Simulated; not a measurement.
# AgBr/CaSe: band offsets and transmission through a thin layer, part 5 of 6

Is the second crystal in AgBr/CaSe a barrier for electrons, for holes, or both? The lead is AgBr rock salt(001) and the layer set into it CaSe rock salt(001), on a common net of side 4.214 Å (+2.1 % and +0.0 % against typed lattice constants near PBE's). Layer spacings come from each crystal relaxed along the normal on that net, and the joins take the mean spacing. The first steps treat the bulk crystals alone. PBEsol has lattice constants of its own, so the true strain differs.

PBEsol DFT, plane waves, PAW files (the session's first sound run).

So far. Step 9 (Transmission through the layer, stack AgBr 6 / CaSe 5 …): At the listed wavevectors the lead's channels close after -0.41 eV and open again at -0.01 eV (grid energies). At +0.19 eV, 0.2 eV over the upper of these grid energies, the mean transmission is 0.0028, and at -0.61 eV it is 2.4e-5. In the worse lead the potential repeats within 3 meV, which the program lets pass. Step 11 (Aligning the bands): The valence offset is -0.13 eV.

## (13) Relaxing the interfaces

This step: PBEsol DFT, plane waves, PAW files.

The stack is relaxed at a fixed cell, since the spacings at the joins were only estimated. The total length stays as laid. The atoms in the middle of the lead are held.

Contents of input.yaml:

```yaml
crystal:
  lattice:
    - [4.214, 0.0, 0.0]
    - [0.0, 4.214, 0.0]
    - [2.107, 2.107, 30.896135796]
  atoms:
    - { symbol: Br, position: [0.0, 0.0, 0.0] }
    - { symbol: Ag, position: [0.5, 0.5, 0.0] }
    - { symbol: Br, position: [0.4560534457, 0.4560534457, 0.0878931086] }
    - { symbol: Ag, position: [-0.0439465543, -0.0439465543, 0.0878931086] }
    - { symbol: Br, position: [-0.0878931086, -0.0878931086, 0.1757862171] }
    - { symbol: Ag, position: [0.4121068914, 0.4121068914, 0.1757862171] }
    - { symbol: Br, position: [0.3681603372, 0.3681603372, 0.2636793257] }
    - { symbol: Ag, position: [-0.1318396628, -0.1318396628, 0.2636793257] }
    - { symbol: Br, position: [-0.1757862171, -0.1757862171, 0.3515724342] }
    - { symbol: Ag, position: [0.3242137829, 0.3242137829, 0.3515724342] }
    - { symbol: Br, position: [0.2802672286, 0.2802672286, 0.4394655428] }
    - { symbol: Ag, position: [-0.2197327714, -0.2197327714, 0.4394655428] }
    - { symbol: Se, position: [-0.265338116, -0.265338116, 0.5306762319] }
    - { symbol: Ca, position: [0.234661884, 0.234661884, 0.5306762319] }
    - { symbol: Se, position: [0.1873977492, 0.1873977492, 0.6252045017] }
    - { symbol: Ca, position: [-0.3126022508, -0.3126022508, 0.6252045017] }
    - { symbol: Se, position: [-0.3598663857, -0.3598663857, 0.7197327714] }
    - { symbol: Ca, position: [0.1401336143, 0.1401336143, 0.7197327714] }
    - { symbol: Se, position: [0.0928694794, 0.0928694794, 0.8142610411] }
    - { symbol: Ca, position: [-0.4071305206, -0.4071305206, 0.8142610411] }
    - { symbol: Se, position: [-0.4543946554, -0.4543946554, 0.9087893109] }
    - { symbol: Ca, position: [0.0456053446, 0.0456053446, 0.9087893109] }
kpoints:
  mp_grid: { grid: [6, 6, 1] }
scf:
  occupations: { method: fixed }
  max_iter: 120
hamiltonian:
  xc: pbesol
relax:
  f_tol: 0.03
  max_steps: 40
  constraints: [{ sites: [2, 3, 4, 5, 6, 7, 8, 9] }]
output:
  forces: true
```

On the command line:

```sh
$ dft run input.yaml --threads 8 --pin off --max-ram 20480MiB --backend cpu --events-out ev --progress --plain --runs-dir out
```

Numbers of over 12 decimals in the logs are rounded to 6 here.

Output:

```text
[...]
Crystal: 22 atoms, lattice volume = 548.647 Å³
Basis set: ecut = 420 eV, 10571 PW (Γ), exchange–correlation on 60×60×432 points (8 copies of the dense FFT grid, shifted against one another)
Bands: 172, of which v1, the nominal top of the filled ones, is band 143 counted from 1 (142 counted from 0)
Symmetry: 4 space group operations
k-points: 13 of 36
[...]
SCF iter   1: F=—  HF=-97665.505742 eV  |F-HF|=—  |Δ(HF+E_count)|=         —  Δρ=4.77e-3  dr2=1.86e-1  ethr=1.77e-3  ⟨swp⟩=5.4  Hψ=6887  notcnv=0  defer=336
[...]
SCF iter   6: F=-97665.455267 eV  HF=-97665.455266 eV  |F-HF|=5.27e-7  |Δ(HF+E_count)|=   1.20e-5  Δρ=1.87e-5  dr2=1.92e-6  ethr=7.87e-9  ⟨swp⟩=4.0  Hψ=7456  notcnv=0
SCF 1 converged in 6 iterations: F = -97665.455267 eV  dr2 = 1.92e-6
[...]
relax step   1: F+E_penalty+E_count = -97665.45526674 eV  Δ(F+E_penalty+E_count) = +0.000e0 eV  max|allowed force component| = 5.684e-1 eV/Å  Δτ_max = 0.0000 Å  (6 SCF iters, dr2 threshold 2.25e-5 eV, accepted)
[...]
SCF iter   5: F=-97665.564924 eV  HF=-97665.564924 eV  |F-HF|=1.74e-7  |Δ(HF+E_count)|=   3.67e-5  Δρ=3.97e-5  dr2=1.02e-5  ethr=7.06e-9  ⟨swp⟩=3.1  Hψ=8897  notcnv=0
SCF 2 converged in 5 iterations: F = -97665.564924 eV  dr2 = 1.02e-5
relax step   2: F+E_penalty+E_count = -97665.56492409 eV  Δ(F+E_penalty+E_count) = -1.097e-1 eV  max|allowed force component| = 2.085e-1 eV/Å  Δτ_max = 0.0932 Å  (5 SCF iters, dr2 threshold 2.02e-5 eV, accepted)
SCF iter   1: F=—  HF=-97665.605861 eV  |F-HF|=—  |Δ(HF+E_count)|=         —  Δρ=2.71e-3  dr2=6.60e-2  ethr=1.35e-4  ⟨swp⟩=6.3  Hψ=4908  notcnv=0  defer=345
[...]
SCF iter   6: F=-97665.585639 eV  HF=-97665.585639 eV  |F-HF|=1.59e-7  |Δ(HF+E_count)|=   8.90e-7  Δρ=1.04e-5  dr2=9.33e-7  ethr=9.50e-10  ⟨swp⟩=4.0  Hψ=7553  notcnv=0
SCF 3 converged in 6 iterations: F = -97665.585639 eV  dr2 = 9.33e-7
relax step   3: F+E_penalty+E_count = -97665.58563889 eV  Δ(F+E_penalty+E_count) = -2.071e-2 eV  max|allowed force component| = 8.654e-2 eV/Å  Δτ_max = 0.0756 Å  (6 SCF iters, dr2 threshold 2.72e-6 eV, accepted)
[...]
relax step   4: F+E_penalty+E_count = -97665.58817783 eV  Δ(F+E_penalty+E_count) = -2.539e-3 eV  max|allowed force component| = 1.880e-2 eV/Å  Δτ_max = 0.0162 Å  (5 SCF iters, dr2 threshold 1.01e-6 eV, accepted)
[...]
SCF iter   3: F=-97665.588178 eV  HF=-97665.588178 eV  |F-HF|=4.60e-9  |Δ(HF+E_count)|=   2.47e-8  Δρ=1.36e-6  dr2=1.32e-8  ethr=3.50e-11  ⟨swp⟩=4.0  Hψ=6937  notcnv=0
SCF 5 converged in 3 iterations: F = -97665.588178 eV  dr2 = 1.32e-8
relax step   5: F+E_penalty+E_count = -97665.58817789 eV  Δ(F+E_penalty+E_count) = -6.738e-8 eV  max|allowed force component| = 1.877e-2 eV/Å  Δτ_max = 0.0000 Å  (3 SCF iters, accepted)
SCF converged after 3 iterations
Free energy (F): -97665.588178 eV
[...]
Internal energy: -97665.588178 eV  (E = F + TS)
E sigma→0 (E₀):  -97665.588178 eV
Fermi energy:    7.648360 eV
[...]
--- Forces (eV/Å), atoms counted from 1 ---
  atom   1  Br     0.00000013     0.00000013     0.01876875
  atom   2  Ag    -0.00000166    -0.00000166     0.01430200
  atom   3  Br    -0.00000351    -0.00000351    -0.22962155
  atom   4  Ag     0.00000158     0.00000158     0.20742997
  atom   5  Br    -0.00000040    -0.00000040     0.00220508
  atom   6  Ag     0.00000463     0.00000463    -0.02056874
  atom   7  Br     0.00000040     0.00000040    -0.00220508
  atom   8  Ag    -0.00000463    -0.00000463     0.02056874
  atom   9  Br     0.00000351     0.00000351     0.22962155
  atom  10  Ag    -0.00000158    -0.00000158    -0.20742997
  atom  11  Br    -0.00000013    -0.00000013    -0.01876875
  atom  12  Ag     0.00000166     0.00000166    -0.01430200
  atom  13  Se    -0.00000021    -0.00000021     0.01584955
  atom  14  Ca    -0.00000095    -0.00000095    -0.00014603
  atom  15  Se     0.00000022     0.00000022    -0.00512064
  atom  16  Ca    -0.00000017    -0.00000017     0.00888315
  atom  17  Se    -0.00000000    -0.00000000     0.00000000
  atom  18  Ca    -0.00000000    -0.00000000     0.00000000
  atom  19  Se    -0.00000022    -0.00000022     0.00512064
  atom  20  Ca     0.00000017     0.00000017    -0.00888315
  atom  21  Se     0.00000021     0.00000021    -0.01584955
  atom  22  Ca     0.00000095     0.00000095     0.00014603
  max |Σ_I F_I| component: 1.19e-17 eV/Å
--- Relaxed structure (5 steps of the walk, 5 accepted, 0 SCFs on fresh bases) ---
  F+E_penalty+E_count = -97665.58817789 eV   max|allowed force component| = 1.877e-2 eV/Å
  atoms:
    - { symbol: Br, position: [-0.00103399, -0.00103399, 0.00206288] }
    - { symbol: Ag, position: [0.502859, 0.502859, -0.00572422] }
    - { symbol: Br, position: [0.4560534457, 0.4560534457, 0.0878931086] }
    - { symbol: Ag, position: [-0.0439465543, -0.0439465543, 0.0878931086] }
    - { symbol: Br, position: [-0.087893, -0.087893, 0.1757862171] }
    - { symbol: Ag, position: [0.412107, 0.412107, 0.1757862171] }
    - { symbol: Br, position: [0.368160, 0.368160, 0.2636793257] }
    - { symbol: Ag, position: [-0.13183966285, -0.13183966285, 0.2636793257] }
    - { symbol: Br, position: [-0.1757862171, -0.1757862171, 0.3515724342] }
    - { symbol: Ag, position: [0.3242137829, 0.3242137829, 0.3515724342] }
    - { symbol: Br, position: [0.281301, 0.281301, 0.437403] }
    - { symbol: Ag, position: [-0.222592, -0.222592, 0.445190] }
    - { symbol: Se, position: [-0.265195, -0.265195, 0.530394] }
    - { symbol: Ca, position: [0.234856, 0.234856, 0.530290] }
    - { symbol: Se, position: [0.187469, 0.187469, 0.625064] }
    - { symbol: Ca, position: [-0.312524, -0.312524, 0.625049] }
    - { symbol: Se, position: [-0.359866, -0.359866, 0.719733] }
    - { symbol: Ca, position: [0.140134, 0.140134, 0.719733] }
    - { symbol: Se, position: [0.092798, 0.092798, 0.814402] }
    - { symbol: Ca, position: [-0.407209, -0.407209, 0.814417] }
    - { symbol: Se, position: [-0.454537, -0.454537, 0.909072] }
    - { symbol: Ca, position: [0.045411, 0.045411, 0.909175] }
```

Wall time 42 s (8 threads of Arm Neoverse V2, shared host); peak memory 3.7 GiB; 5.3 min of CPU time.

The steps of the relaxation:

```csv
step,energy less that of the first step (eV),largest force component (eV/Å)
1,0.0000,0.5684
2,-0.1097,0.2085
3,-0.1304,0.0865
4,-0.1329,0.0188
5,-0.1329,0.0188
```

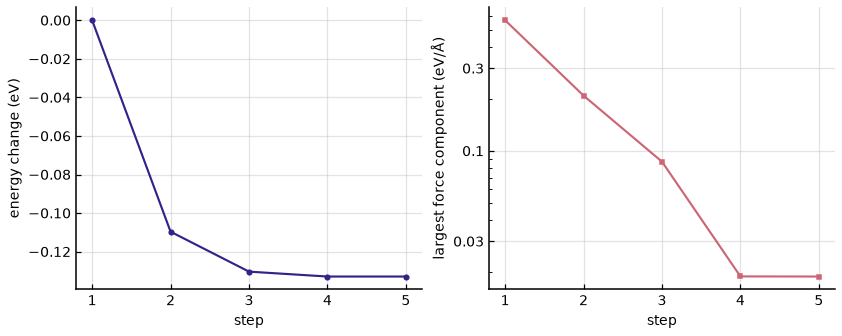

Energy and largest force along the relaxation.

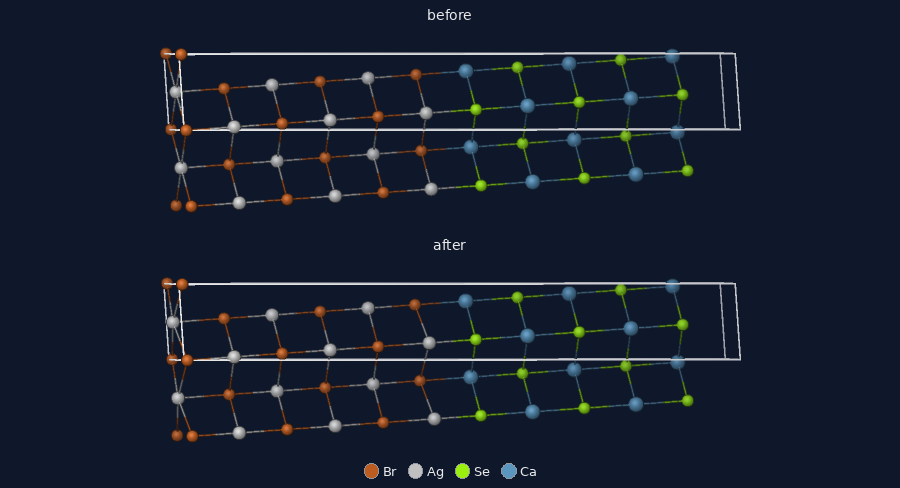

Before and after, at one scale.

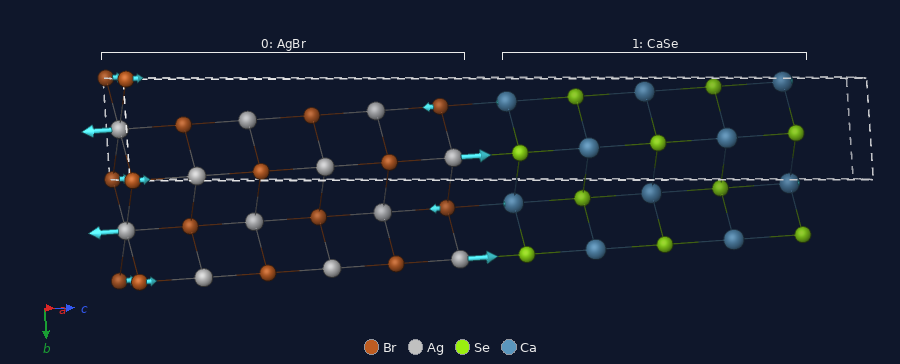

Displacements in the relaxation, exaggerated; the longest in the cell stands for 0.18 Å. 1×2×1 cells are drawn. Some periodic images of atoms are drawn too.

The atoms that moved most (Å):

```csv
atom,dx,dy,dz,length
Ag2,0.000,0.000,-0.177,0.177
Ag12,0.000,0.000,0.177,0.177
Br11,0.000,0.000,-0.064,0.064
Br1,0.000,0.000,0.064,0.064
Ca22,0.000,0.000,0.012,0.012
Ca14,0.000,0.000,-0.012,0.012
Se21,0.000,0.000,0.009,0.009
Se13,0.000,0.000,-0.009,0.009
```

The relaxed structure:

```cif
data_structure
_symmetry_space_group_name_H-M 'P 1'
_symmetry_Int_Tables_number 1
_cell_length_a 4.2140
_cell_length_b 4.2140
_cell_length_c 31.0395
_cell_angle_alpha 86.108
_cell_angle_beta 86.108
_cell_angle_gamma 90.000
_cell_volume 548.65
loop_
_atom_site_label
_atom_site_type_symbol
_atom_site_fract_x
_atom_site_fract_y
_atom_site_fract_z
_atom_site_occupancy
Br1 Br 0.99897 0.99897 0.00206 1
Ag2 Ag 0.50286 0.50286 0.99428 1
Br3 Br 0.45605 0.45605 0.08789 1
Ag4 Ag 0.95605 0.95605 0.08789 1
Br5 Br 0.91211 0.91211 0.17579 1
Ag6 Ag 0.41211 0.41211 0.17579 1
Br7 Br 0.36816 0.36816 0.26368 1
Ag8 Ag 0.86816 0.86816 0.26368 1
Br9 Br 0.82421 0.82421 0.35157 1
Ag10 Ag 0.32421 0.32421 0.35157 1
Br11 Br 0.28130 0.28130 0.43740 1
Ag12 Ag 0.77741 0.77741 0.44519 1
Se13 Se 0.73480 0.73480 0.53039 1
Ca14 Ca 0.23486 0.23486 0.53029 1
Se15 Se 0.18747 0.18747 0.62506 1
Ca16 Ca 0.68748 0.68748 0.62505 1
Se17 Se 0.64013 0.64013 0.71973 1
Ca18 Ca 0.14013 0.14013 0.71973 1
Se19 Se 0.09280 0.09280 0.81440 1
Ca20 Ca 0.59279 0.59279 0.81442 1
Se21 Se 0.54546 0.54546 0.90907 1
Ca22 Ca 0.04541 0.04541 0.90918 1
```

Numbers from this step:

| Quantity | Value |
| --- | --- |
| free energy | -97665.5882 eV |
| Fermi energy | 7.648 eV |

The largest force component on a free atom ends at 0.019 eV/Å.

## (14) T(E) with relaxed joins

This step: PBEsol DFT, plane waves, PAW files; ballistic transmission by layer matching, the first crystal as both leads.

T(E) again on the relaxed positions.

Contents of input.yaml:

```yaml
crystal:
  lattice:
    - [4.214, 0.0, 0.0]
    - [0.0, 4.214, 0.0]
    - [2.107, 2.107, 30.896135796]
  atoms:
    - { symbol: Br, position: [-0.0010339942, -0.0010339942, 0.0020628832] }
    - { symbol: Ag, position: [0.5028591456, 0.5028591456, -0.0057242229] }
    - { symbol: Br, position: [0.4560534457, 0.4560534457, 0.0878931086] }
    - { symbol: Ag, position: [-0.0439465543, -0.0439465543, 0.0878931086] }
    - { symbol: Br, position: [-0.0878931086, -0.0878931086, 0.1757862171] }
    - { symbol: Ag, position: [0.4121068915, 0.4121068915, 0.1757862171] }
    - { symbol: Br, position: [0.3681603371, 0.3681603371, 0.2636793257] }
    - { symbol: Ag, position: [-0.1318396628, -0.1318396628, 0.2636793257] }
    - { symbol: Br, position: [-0.1757862171, -0.1757862171, 0.3515724342] }
    - { symbol: Ag, position: [0.3242137829, 0.3242137829, 0.3515724342] }
    - { symbol: Br, position: [0.2813012228, 0.2813012228, 0.4374026596] }
    - { symbol: Ag, position: [-0.222591917, -0.222591917, 0.4451897657] }
    - { symbol: Se, position: [-0.2651953978, -0.2651953978, 0.5303939531] }
    - { symbol: Ca, position: [0.2348563299, 0.2348563299, 0.530290108] }
    - { symbol: Se, position: [0.1874687513, 0.1874687513, 0.6250638833] }
    - { symbol: Ca, position: [-0.3125237399, -0.3125237399, 0.6250488658] }
    - { symbol: Se, position: [-0.3598663857, -0.3598663857, 0.7197327714] }
    - { symbol: Ca, position: [0.1401336143, 0.1401336143, 0.7197327714] }
    - { symbol: Se, position: [0.0927984773, 0.0927984773, 0.8144016595] }
    - { symbol: Ca, position: [-0.4072090315, -0.4072090315, 0.814416677] }
    - { symbol: Se, position: [-0.4545373736, -0.4545373736, 0.9090715897] }
    - { symbol: Ca, position: [0.0454108987, 0.0454108987, 0.9091754348] }
kpoints:
  mp_grid: { grid: [6, 6, 1] }
scf:
  occupations: { method: fermi_dirac, width: 0.02585 }
  max_iter: 120
hamiltonian:
  xc: pbesol
output:
  eigenvalues: true
  dos: null
  transmission:
    leads: [[4, 6]]
    kpoints: [[0.0, 0.0], [0.0, 0.5]]
    e_range: [-1.66, 2.14]
    de: 0.05
  write_potential: true
  write_density: true
  volumetric_format: npy
checkpoint:
  write: relaxed.run
  compress: false
  write_wavefunctions: false
```

Output:

```text
Warning: the atoms were moved onto the symmetric positions of the space group found under crystal.symmetry.tolerance 1.0e-5 (fractional; no operation is sought that the atoms, as they stand in a round, miss by more than twice it, and no atom is moved by as much as it), and the run uses the moved positions. Before a round's move an operation carried an atom to 3.53e-5 Å from where it should land, the largest such dist [...]
[...]
Crystal: 22 atoms, lattice volume = 548.647 Å³
Basis set: ecut = 420 eV, 10571 PW (Γ)
Bands: 172, of which v1, the nominal top of the filled ones, is band 143 counted from 1 (142 counted from 0)
Symmetry: 4 space group operations
k-points: 13 of 36
[...]
SCF iter   1: F=—  HF=-97665.625893 eV  |F-HF|=—  |Δ(HF+E_count)|=         —  Δρ=4.65e-3  dr2=1.31e-1  ethr=1.77e-3  ⟨swp⟩=8.8  Hψ=9993  notcnv=0  defer=77
[...]
SCF iter   8: F=-97665.588288 eV  HF=-97665.588288 eV  |F-HF|=6.00e-9  |Δ(HF+E_count)|=   1.44e-7  Δρ=1.17e-6  dr2=7.57e-9  ethr=3.50e-11  ⟨swp⟩=10.2  Hψ=8657  notcnv=0
SCF 1 converged in 8 iterations: F = -97665.588288 eV  dr2 = 7.57e-9
[...]
transmission: 17 of 100 steps passed
transmission: 30 of 100 steps passed
[...]
transmission: 100 of 100 steps passed
SCF converged after 8 iterations
Free energy (F): -97665.588288 eV
[...]
Internal energy: -97665.588288 eV  (E = F + TS)
E sigma→0 (E₀):  -97665.588288 eV
Fermi energy:    8.162846 eV
[...]
--- Band table (eV; the first three rows and the last of 13) ---
  k-point 0: bands = [... 139 lower, 6.9500, 6.9500, 7.1222, 7.1222, 8.6405, 9.1940, 9.3110, 9.4573, ... 25 higher]
  k-point 1: bands = [... 139 lower, 6.7956, 6.8594, 6.8866, 6.9998, 9.3195, 9.7501, 9.8302, 10.0360, ... 25 higher]
  k-point 2: bands = [... 139 lower, 7.0928, 7.1151, 7.3789, 7.4949, 10.5712, 10.5943, 10.9115, 11.0460, ... 25 higher]
  k-point 12: bands = [... 139 lower, 6.1600, 6.2345, 6.2352, 6.2352, 9.4865, 9.4865, 9.5200, 9.5314, ... 25 higher]
--- Transmission ---
  basis      : 149 plane waves across, 50 finite elements along
  points     : 2, as listed
[...]
channels       : 0.000000e0 a spin
[...]
slowest decay  : 0.0582 /Å at (0.0000, 0.0000)
  junction   : crystal 0 to crystal 0, 7.49 to 35.67 Å
    transmission   : 0.000000e0 a spin
[...]
```

The job ended after 22 s (8 threads; peak memory 3.6 GiB).

The run converged, but its result is set aside: the leads' potential steps by 132 meV from one period to the next, far too much for a lead.

## (15) Band offsets on the relaxed joins

This step: Band offsets by the line-up of averaged potentials, PBEsol DFT, plane waves, PAW files.

The spacings at the joins set the interface dipole, so the alignment is repeated on the relaxed stack.

Contents of align.yaml:

```yaml
offset:
  left: { bulk: { run: AgBr.run }, window: [4.803, 10.235], period: 2.7156 }
  right: { bulk: { run: CaSe.run }, window: [20.499, 25.333], period: 2.9206 }
  interface: { run: relaxed.run, axis: 3 }
```

On the command line:

```sh
$ dft align-bands align.yaml -- --threads 8 --pin off
```

Output:

```text
valence offset -0.732 eV, conduction offset +0.877 eV (right less left)
[...]
line-up +0.1386 eV
```

The job ended after 0.26 s (8 threads).

This step gave:

* valence-band offset: -0.7322 eV
* conduction-band offset: 0.8766 eV
* line-up of the mean potentials: 0.1386 eV
* climb of the potential across the left window: 1.15e-4 eV
* climb of the potential across the right window: -0.01876 eV

The valence offset is -0.73 eV. Inside the windows the averaged potential varies by 0.021 eV at most, within the program's limit of 0.03 eV. By hand: the valence edge lies +3.040 eV from the mean potential in the first crystal and +2.169 eV in the second, and the means differ by +0.139 eV across the join, so the offset is (+2.169) − (+3.040) + (+0.139) = -0.732 eV.

(Part 5 of 6 ends here.)

[Logs are printed without paths, hosts, clocks, repeated set-up lines and the standing remarks that a program may print on its own settings, such as how far it seeks lower states.]

[Hosts, paths, dates, database ids (printed as entryN), source tags and the programs' standing remarks are cut or masked in the printed files.]
